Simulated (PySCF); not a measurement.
# FeF₄: ligand-field states

What do calculations give for the ligand-field states of FeF₄?

Computed with PySCF 2.14.0 and routines of our own; the level stands in each step. Atoms count from 0.

## Step 1: The starting structure

5 atoms, charge 0, states of the metal's open shell are computed; geometry from: model geometry, bond lengths from ionic radii.

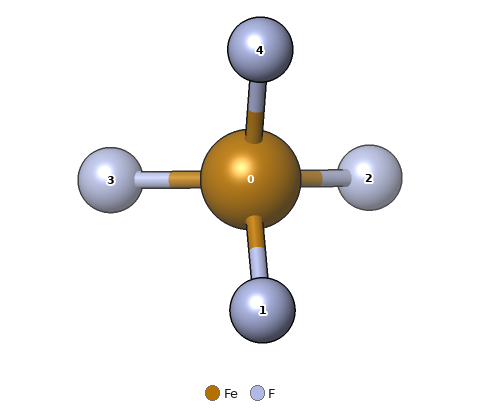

The starting geometry (iron orange, fluorine light blue); sticks join atoms by distance alone.

## Step 2: Ligand-field states: state-averaged CASSCF

What the job is given:

```
{"job": {"kind": "lf", "basis": {"metal": "x2c-TZVPall", "ligand": "x2c-SVPall"}, "nevpt": true}, "charge": 0, "metal": "Fe", "open_shell": "d4"}
Fe     0.000000     0.000000     0.000000
F      1.019023     1.019023     1.019023
F     -1.019023    -1.019023     1.019023
F     -1.019023     1.019023    -1.019023
F      1.019023    -1.019023    -1.019023
```

Level: state-averaged CASSCF of the metal d shell, SC-NEVPT2 on the averaged canonical orbitals, state-interaction spin-orbit coupling.

Started as:

```console
$ OMP_NUM_THREADS=1 python lf_run.py task.json out
```

One launch serves the whole session: the jobs run in the order shown.

The program printed:

```text
basis functions 104, electrons 62, active (4e, 5o)
stage 1: DIIS on the effective Fock matrix, level shift 0.30
cycle   1  E = -1662.5612646560  dE = -1.663e+03  max|g| = 2.618e+00
cycle   2  E = -1667.3565469760  dE = -4.795e+00  max|g| = 1.469e+00
cycle   3  E = -1668.7992104621  dE = -1.443e+00  max|g| = 2.313e-01
cycle   4  E = -1668.8297886337  dE = -3.058e-02  max|g| = 6.552e-02
cycle   5  E = -1668.8288941964  dE =  8.944e-04  max|g| = 7.690e-02
cycle   6  E = -1668.8331941071  dE = -4.300e-03  max|g| = 3.077e-02
cycle   7  E = -1668.8328317386  dE =  3.624e-04  max|g| = 4.436e-02
cycle   8  E = -1668.8292178179  dE =  3.614e-03  max|g| = 7.690e-02
cycle   9  E = -1668.8170609118  dE =  1.216e-02  max|g| = 1.293e-01
cycle  10  E = -1668.7835980537  dE =  3.346e-02  max|g| = 2.622e-01
cycle  11  E = -1668.6338676968  dE =  1.497e-01  max|g| = 5.560e-01
cycle  12  E = -1668.0384580839  dE =  5.954e-01  max|g| = 9.463e-01
cycle  13  E = -1666.8388563404  dE =  1.200e+00  max|g| = 1.452e+00
cycle  14  E = -1665.2299843896  dE =  1.609e+00  max|g| = 1.919e+00
cycle  15  E = -1663.3786539937  dE =  1.851e+00  max|g| = 2.536e+00
stage 2: quasi-Newton rotations from the point of smallest gradient
cycle  17  E = -1668.8341855286  dE = -9.914e-04  max|g| = 2.409e-02
cycle  18  E = -1668.8348156616  dE = -6.301e-04  max|g| = 1.632e-02
cycle  19  E = -1668.8350142403  dE = -1.986e-04  max|g| = 2.744e-03
cycle  20  E = -1668.8350302335  dE = -1.599e-05  max|g| = 1.266e-03
cycle  21  E = -1668.8350349145  dE = -4.681e-06  max|g| = 4.249e-04
cycle  22  E = -1668.8350351054  dE = -1.909e-07  max|g| = 8.267e-05
cycle  23  E = -1668.8350351246  dE = -1.921e-08  max|g| = 1.443e-05
cycle  24  E = -1668.8350351250  dE = -3.743e-10  max|g| = 3.498e-06
converged average energy = -1668.8350351250

 mult deg   label        CASSCF/cm-1   NEVPT2/cm-1
   5   3   5T2                 0.0           0.0
   1   1   1A1             16419.0        2572.9
   3   3   3T1             14062.1        7598.7
   3   3   3T2             17166.3       12666.7
   1   3   1T1             22834.9       15554.6
   5   2   5E              10856.2       16101.7
   3   3   3T1             21647.1       19855.2
   3   3   3T2             23220.8       20615.1
   3   2   3E              22704.7       21186.7
   3   3   3T1             25447.5       23360.8
   1   3   1T2             28689.0       25844.3
   3   3   3T2             29340.8       27701.9
   1   2   1E              31424.7       28502.2
   1   1   1A1             32303.0       29205.5
   3   1   3A2             30382.2       29413.8
   1   3   1T2             34974.7       30679.4
   3   3   3T2             35641.9       33281.2
   3   3   3T1             31021.1       33296.3
   1   3   1T1             36351.0       34558.6
   3   2   3E              32545.2       35089.8
   1   1   1A2             36195.2       35591.0
   3   1   3A1             36438.3       36723.4
   1   3   1T2             40290.0       37717.8
   3   2   3E              42215.5       40063.9
   1   3   1T2             42167.0       40602.7
   3   3   3T1             39537.0       41498.0
   1   2   1E              41724.9       42023.7
   1   1   1A2             49173.4       45049.7
   1   1   1A1             47268.8       45056.6
   1   2   1E              47695.7       45517.8
   3   1   3A2             56251.8       47034.0
   1   3   1T1             51452.3       47425.2
   3   3   3T1             57825.6       50048.9
   3   3   3T2             59145.2       51716.5
   1   3   1T2             54616.9       52307.0
   1   3   1T2             62015.3       53139.2
   3   3   3T1             62690.7       55733.5
   1   3   1T1             68165.6       60790.5
   1   1   1A1             70878.1       62404.0
   1   2   1E              68942.3       63390.2
   1   2   1E              82449.1       67240.0
   1   3   1T2             90435.9       75703.8
   1   1   1A1            112484.7       90941.2

spin-orbit levels / cm-1
      0.00  x1  5T2 0.99
     32.30  x3  5T2 0.99
     58.60  x3  5T2 1.00
    302.17  x2  5T2 1.00
    317.22  x3  5T2 1.00
    489.07  x3  5T2 1.00
   2668.22  x1  1A1 0.97 3T1 0.03
   7721.83  x1  3T1 0.96 1A1 0.03
   7733.10  x3  3T1 0.99
   7983.72  x2  3T1 0.99
   8009.23  x3  3T1 1.00
  12775.02  x1  3T2 0.99
  12846.71  x3  3T2 0.99
  12889.40  x3  3T2 0.97
  12978.98  x2  3T2 0.99
  15800.57  x3  1T1 0.95
  16298.73  x1  5E 0.99
  16312.68  x3  5E 0.99
  16320.71  x2  5E 0.99
  16331.92  x3  5E 0.99
  16343.14  x1  5E 1.00
  20020.78  x2  3T1 0.89 3T2 0.11
  20062.55  x3  3T1 0.90 3T2 0.09
  20096.28  x1  3T1 0.99
  20118.25  x3  3T1 0.93 3T2 0.04
  20606.08  x1  3T2 1.00
  20773.44  x3  3T2 0.90 3T1 0.09
```

It took 8.9 s on 1 thread of Arm Neoverse V1, shared host; peak memory 0.24 GiB.

Key values:

```csv
quantity,value
spin-orbit constant ζ,404 cm⁻¹
```

Powder susceptibility:

```csv
T (K),χT (cm³ K/mol),μ(eff)
2,0.175,1.18
5,0.438,1.87
10,0.864,2.63
20,1.473,3.43
30,1.750,3.74
50,1.960,3.96
75,2.078,4.08
100,2.163,4.16
150,2.303,4.29
200,2.416,4.40
250,2.507,4.48
300,2.580,4.54
```

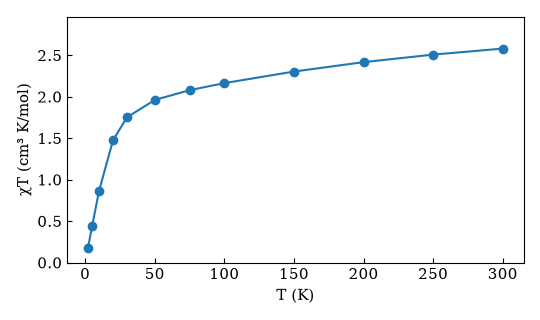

χT against temperature.

## Step 3: Ligand-field states: state-averaged CASSCF (angle to the S4 axis at 45°)

What the job is given:

```
{"job": {"kind": "lf", "basis": {"metal": "x2c-TZVPall", "ligand": "x2c-SVPall"}, "nevpt": true, "reuse": true}, "charge": 0, "metal": "Fe", "open_shell": "d4"}
Fe     0.000000     0.000000     0.000000
F      0.882500     0.882500     1.248043
F     -0.882500    -0.882500     1.248043
F     -0.882500     0.882500    -1.248043
F      0.882500    -0.882500    -1.248043
```

Method: state-averaged CASSCF of the metal d shell, SC-NEVPT2 on the averaged canonical orbitals, state-interaction spin-orbit coupling.

The program printed:

```text
basis functions 104, electrons 62, active (4e, 5o)
start from the orbitals of the previous structure
stage 1: DIIS on the effective Fock matrix, level shift 0.30
cycle   1  E = -1667.0678543374  dE = -1.667e+03  max|g| = 1.890e+00
cycle   2  E = -1668.6422980517  dE = -1.574e+00  max|g| = 3.906e-01
cycle   3  E = -1668.7625697412  dE = -1.203e-01  max|g| = 1.425e-01
cycle   4  E = -1668.7782923065  dE = -1.572e-02  max|g| = 1.662e-01
cycle   5  E = -1668.6453951108  dE =  1.329e-01  max|g| = 3.474e-01
cycle   6  E = -1668.3524536029  dE =  2.929e-01  max|g| = 6.915e-01
cycle   7  E = -1667.7089413080  dE =  6.435e-01  max|g| = 1.196e+00
cycle   8  E = -1666.6736353601  dE =  1.035e+00  max|g| = 1.737e+00
cycle   9  E = -1665.1244475216  dE =  1.549e+00  max|g| = 2.356e+00
cycle  10  E = -1663.4366969050  dE =  1.688e+00  max|g| = 2.739e+00
cycle  11  E = -1662.2708898037  dE =  1.166e+00  max|g| = 2.843e+00
cycle  12  E = -1661.5500608817  dE =  7.208e-01  max|g| = 3.040e+00
cycle  13  E = -1661.0050760384  dE =  5.450e-01  max|g| = 3.166e+00
cycle  14  E = -1660.8017099217  dE =  2.034e-01  max|g| = 3.206e+00
cycle  15  E = -1661.1326892631  dE = -3.310e-01  max|g| = 3.075e+00
stage 2: quasi-Newton rotations from the point of smallest gradient
cycle  17  E = -1668.7993369059  dE = -3.677e-02  max|g| = 1.172e-01
cycle  19  E = -1668.8110461756  dE = -1.171e-02  max|g| = 4.101e-02
cycle  20  E = -1668.8152959001  dE = -4.250e-03  max|g| = 1.450e-02
cycle  21  E = -1668.8155179103  dE = -2.220e-04  max|g| = 3.618e-03
cycle  22  E = -1668.8155532450  dE = -3.533e-05  max|g| = 2.506e-03
cycle  23  E = -1668.8155591545  dE = -5.910e-06  max|g| = 1.070e-03
cycle  24  E = -1668.8155602456  dE = -1.091e-06  max|g| = 2.553e-04
cycle  25  E = -1668.8155603346  dE = -8.904e-08  max|g| = 6.631e-05
cycle  26  E = -1668.8155603447  dE = -1.014e-08  max|g| = 1.965e-05
cycle  27  E = -1668.8155603461  dE = -1.372e-09  max|g| = 8.864e-06
converged average energy = -1668.8155603461

 mult deg   label        CASSCF/cm-1   NEVPT2/cm-1
   5   2   5E                  0.0           0.0
   3   1   3A2             14072.2        5761.1
   1   1   1A1             19886.3        6658.6
   3   1   3B2             15515.6        7118.7
   5   1   5B2              9703.8       13229.5
   3   1   3B1             18111.5       13241.6
   1   1   1A2             22696.6       13899.4
   3   2   3E              18068.6       14340.1
   5   1   5A1             11792.0       18481.8
   3   2   3E              20594.5       18901.3
   3   2   3E              21920.9       20098.3
   1   1   1A1             28076.6       21931.8
   3   2   3E              24844.6       21956.9
   1   1   1B2             30162.4       22066.2
   1   2   1E              27475.4       22446.5
   5   1   5B1             15961.0       22764.7
   3   2   3E              26604.7       24769.3
   3   2   3E              27257.5       26854.7
   1   2   1E              30171.0       28353.6
   1   1   1B1             32900.7       28509.9
   3   1   3A2             28641.5       30657.3
   3   2   3E              34959.7       32403.4
   3   1   3A2             31992.6       32874.0
   3   1   3B2             30748.6       33448.0
   3   1   3A1             30336.7       33563.8
   1   2   1E              35414.2       34037.7
   1   2   1E              38408.8       35367.2
   3   1   3B1             33415.0       35427.0
   3   1   3B2             34242.0       35726.7
   3   1   3A1             34718.3       37692.5
   1   2   1E              41709.5       38071.4
   1   1   1B1             38203.2       38885.5
   3   2   3E              38630.8       38955.3
   1   1   1A1             39355.1       39241.5
   3   1   3B2             40714.9       39368.8
   3   1   3A2             35551.9       39581.4
   1   1   1B2             38759.4       39797.7
   3   1   3A1             38883.7       40456.8
   3   1   3B1             37727.9       41013.6
   1   2   1E              44698.0       42003.8
   1   1   1B2             41535.4       43125.3
   1   1   1A2             42327.4       43440.8
   3   1   3A2             39690.8       43722.9
   1   1   1B1             43351.6       44459.9
   3   1   3A1             45668.8       44462.5
   3   2   3E              43678.7       45311.0
   1   1   1A1             44570.0       45667.0
   3   1   3B1             45814.3       45805.4
   1   1   1B2             46625.5       47462.9
   1   1   1A1             48507.0       47969.5
   1   1   1B1             46987.7       49309.0
   1   1   1A1             53151.9       49887.3
   1   2   1E              53750.5       50972.9
   3   2   3E              57582.0       51122.7
   3   1   3B1             60202.3       52731.3
   1   1   1B1             55321.5       53338.2
   1   1   1B2             56014.0       53710.3
   1   1   1A2             57603.0       54969.1
   1   2   1E              57928.1       56170.1
   3   1   3B2             62391.7       56196.8

spin-orbit levels / cm-1
      0.00  x2  5E 0.99
     61.07  x1  5E 0.99
    111.49  x1  5E 1.00
    178.25  x2  5E 1.00
    264.94  x1  5E 1.00
    271.28  x1  5E 1.00
    360.96  x2  5E 1.00
   5742.17  x1  3A2 0.82 1A1 0.17
   6005.55  x2  3A2 0.99
   7037.39  x1  1A1 0.82 3A2 0.17
   7304.85  x2  3B2 0.99
   7313.62  x1  3B2 1.00
  13305.59  x1  5B2 0.92 3E 0.07
  13309.00  x1  5B2 0.93 3E 0.06
  13383.15  x2  5B2 0.96
  13405.35  x1  5B2 0.74 3B1 0.25
  13422.55  x1  3B1 0.75 5B2 0.25
  13465.74  x2  3B1 0.98
  13956.04  x1  1A2 0.84 3E 0.13
  14441.76  x1  3E 0.93 5B2 0.06
  14491.49  x1  3E 0.79 1A2 0.15 5B2 0.06
  14585.71  x2  3E 0.97
  14761.89  x1  3E 1.00
  14776.85  x1  3E 0.98
  18598.69  x1  5A1 0.90 3E 0.08
  18599.63  x1  5A1 0.91 3E 0.08
  18623.85  x2  5A1 0.92 3E 0.07
  18637.39  x1  5A1 0.94 3E 0.05
  19108.22  x2  3E 0.92 5A1 0.07
  19114.63  x1  3E 0.99
```

Run time: 5.7 s. Hardware: 1 thread of Arm Neoverse V1, shared host; peak memory 0.25 GiB.

Warnings kept with the result: strongly covalent, metal-shell active space is small for this complex.

Key values:

```csv
quantity,value
spin-orbit constant ζ,404 cm⁻¹
```

Powder susceptibility:

```csv
T (K),χT (cm³ K/mol),μ(eff)
2,1.470,3.43
20,1.798,3.79
100,2.381,4.36
300,2.750,4.69
```

## Step 4: Ligand-field states: state-averaged CASSCF (angle to the S4 axis at 50°)

What the job is given:

```
{"job": {"kind": "lf", "basis": {"metal": "x2c-TZVPall", "ligand": "x2c-SVPall"}, "nevpt": true, "reuse": true}, "charge": 0, "metal": "Fe", "open_shell": "d4"}
Fe     0.000000     0.000000     0.000000
F      0.956057     0.956057     1.134520
F     -0.956057    -0.956057     1.134520
F     -0.956057     0.956057    -1.134520
F      0.956057    -0.956057    -1.134520
```

Level: state-averaged CASSCF of the metal d shell, SC-NEVPT2 on the averaged canonical orbitals, state-interaction spin-orbit coupling.

The program printed:

```text
basis functions 104, electrons 62, active (4e, 5o)
start from the orbitals of the previous structure
stage 1: DIIS on the effective Fock matrix, level shift 0.30
cycle   1  E = -1668.3124822842  dE = -1.668e+03  max|g| = 1.012e+00
cycle   2  E = -1668.7852165863  dE = -4.727e-01  max|g| = 2.404e-01
cycle   3  E = -1668.8161501446  dE = -3.093e-02  max|g| = 7.579e-02
cycle   4  E = -1668.7933941445  dE =  2.276e-02  max|g| = 2.106e-01
cycle   5  E = -1668.6215836884  dE =  1.718e-01  max|g| = 3.661e-01
cycle   6  E = -1668.0108873316  dE =  6.107e-01  max|g| = 9.153e-01
cycle   7  E = -1667.2632689178  dE =  7.476e-01  max|g| = 1.381e+00
cycle   8  E = -1666.2606081912  dE =  1.003e+00  max|g| = 1.776e+00
cycle   9  E = -1665.3247868431  dE =  9.358e-01  max|g| = 1.857e+00
cycle  10  E = -1664.6397251882  dE =  6.851e-01  max|g| = 2.017e+00
cycle  11  E = -1663.8933258598  dE =  7.464e-01  max|g| = 2.283e+00
cycle  12  E = -1662.8646325069  dE =  1.029e+00  max|g| = 2.932e+00
cycle  13  E = -1661.7324532135  dE =  1.132e+00  max|g| = 3.370e+00
cycle  14  E = -1661.3041799613  dE =  4.283e-01  max|g| = 3.242e+00
cycle  15  E = -1661.7059546582  dE = -4.018e-01  max|g| = 2.970e+00
stage 2: quasi-Newton rotations from the point of smallest gradient
cycle  17  E = -1668.8289682290  dE = -1.282e-02  max|g| = 2.142e-02
cycle  18  E = -1668.8303784169  dE = -1.410e-03  max|g| = 2.609e-02
cycle  19  E = -1668.8305948159  dE = -2.164e-04  max|g| = 1.756e-02
cycle  20  E = -1668.8309446721  dE = -3.499e-04  max|g| = 9.292e-04
cycle  21  E = -1668.8309486137  dE = -3.942e-06  max|g| = 3.899e-04
cycle  22  E = -1668.8309495816  dE = -9.679e-07  max|g| = 1.654e-04
cycle  23  E = -1668.8309496723  dE = -9.074e-08  max|g| = 7.125e-05
cycle  24  E = -1668.8309496836  dE = -1.126e-08  max|g| = 2.798e-05
cycle  25  E = -1668.8309496843  dE = -6.817e-10  max|g| = 7.701e-06
converged average energy = -1668.8309496843

 mult deg   label        CASSCF/cm-1   NEVPT2/cm-1
   5   2   5E                  0.0           0.0
   1   1   1A1             18115.2        4720.2
   5   1   5B2              4917.8        6542.2
   3   1   3A2             13959.2        6800.7
   3   1   3B2             16745.8       10106.2
   3   2   3E              16357.3       11092.9
   1   1   1A2             22616.5       14833.7
   3   2   3E              19193.7       16548.6
   5   1   5A1             11435.6       17217.7
   3   1   3B1             20783.1       17940.1
   1   2   1E              25348.9       19085.0
   5   1   5B1             13446.5       19402.9
   3   2   3E              21909.2       20099.3
   3   2   3E              24096.2       20976.0
   3   2   3E              25967.7       24150.3
   1   1   1B2             30428.0       25294.8
   3   1   3A2             25502.5       25448.2
   1   1   1A1             29809.4       25603.0
   3   1   3B2             27130.4       27058.0
   3   1   3A1             26920.0       27406.8
   1   2   1E              29550.0       27518.4
   3   1   3A2             28854.0       28099.8
   3   2   3E              28757.1       28406.2
   1   1   1B1             33386.2       31111.6
   3   2   3T2             32030.5       32558.4
   3   2   3E              33086.6       32784.6
   1   2   1E              37066.9       33384.9
   1   1   1B2             36585.3       34206.4
   1   1   1A1             35954.5       34377.4
   1   2   1E              36084.3       34593.2
   3   1   3B2             37760.8       35327.5
   3   1   3A2             33397.0       36388.5
   1   1   1B1             37204.2       36424.3
   3   1   3A1             33599.3       36429.8
   3   2   3E              37328.4       36565.6
   3   1   3B1             35039.6       37873.2
   1   2   1E              41784.5       38338.8
   3   1   3A1             37881.8       38756.8
   1   1   1A2             39585.3       39259.8
   1   1   1B2             40776.0       40950.8
   1   2   1E              43492.4       42050.3
   3   1   3A1             43883.4       42062.2
   3   1   3B1             43982.1       42802.7
   1   1   1B1             42663.3       43132.5
   3   2   3E              41604.6       43309.7
   3   1   3A2             39937.6       43466.3
   1   1   1B2             44822.9       44023.0
   1   1   1A1             43560.3       44632.2
   1   1   1A1             48215.8       46889.5
   1   1   1B1             47115.2       46950.7
   1   1   1A1             50798.6       47917.4
   1   1   1B1             52194.1       49067.4
   1   2   1E              52473.9       49200.6
   3   1   3B1             58112.2       49609.5
   3   2   3E              57577.6       49976.2
   1   1   1A2             54551.1       51087.3
   1   1   1B2             55240.9       53120.3
   3   1   3A2             62024.5       53932.7
   3   1   3B2             60833.6       53970.1
   1   2   1E              56481.6       54494.7

spin-orbit levels / cm-1
      0.00  x2  5E 0.99
     56.27  x1  5E 0.99
    103.55  x1  5E 1.00
    169.62  x2  5E 1.00
    260.42  x1  5E 1.00
    261.87  x1  5E 1.00
    359.13  x2  5E 1.00
   4727.16  x1  1A1 0.94 3A2 0.05
   6685.37  x1  5B2 0.99
   6687.48  x1  5B2 0.99
   6723.81  x2  5B2 0.99
   6736.77  x1  5B2 1.00
   7032.27  x2  3A2 0.99
   7121.38  x1  3A2 0.94 1A1 0.05
  10252.23  x1  3B2 0.96 3E 0.04
  10262.99  x2  3B2 0.97
  11128.99  x1  3E 0.99
  11181.06  x1  3E 0.98
  11347.09  x2  3E 0.97
  11513.20  x1  3E 1.00
  11545.61  x1  3E 0.96 3B2 0.04
  14876.99  x1  1A2 0.93 3E 0.05
  16669.70  x2  3E 0.95
  16672.43  x1  3E 0.93 5A1 0.05
  16685.47  x1  3E 0.94 5A1 0.05
  16758.04  x1  3E 0.97
  16863.03  x1  3E 0.94 1A2 0.05
  17410.53  x1  5A1 0.97
  17415.93  x2  5A1 0.96
  17434.52  x1  5A1 0.94 3E 0.05
```

Wall time 5.7 s (1 thread of Arm Neoverse V1, shared host); peak memory 0.25 GiB.

Warnings kept with the result: strongly covalent, metal-shell active space is small for this complex.

From this job:

```csv
quantity,value
spin-orbit constant ζ,404 cm⁻¹
```

Powder susceptibility:

```csv
T (K),χT (cm³ K/mol),μ(eff)
2,1.470,3.43
20,1.817,3.81
100,2.386,4.37
300,2.744,4.68
```

(Continued in part 2 of 3.)
